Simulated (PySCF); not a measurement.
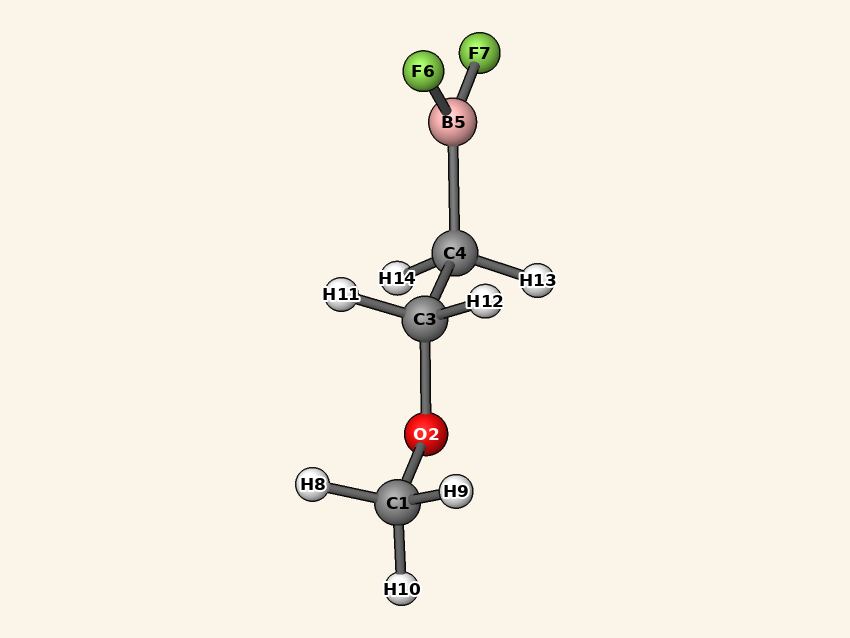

The questions are on isotropic NMR shieldings of the F atoms. The computed structure is the end point of a GFN2-xTB optimisation. No frequency run is at hand to confirm it as a minimum. Method: GIAO PBE0/pcSseg-1 NMR shielding, non-relativistic, gas phase (PySCF 2.14.0).

Give the isotropic NMR shieldings of the F atoms atom by atom.

```
atom  σ (ppm)
  F6    240.4
  F7    236.5
```

The geometry is semi-empirical. Around B such bond lengths and angles can be off by a tenth of an ångström or more and by several degrees, and values that hang on the shape move with them.

Cost: the PBE0/pcSseg-1 NMR shielding run behind this (14 atoms in its input) took 15 s (wall time) on one thread of Arm Neoverse V1, with a peak memory of 0.71 GiB. The host was shared, so the time is rough.
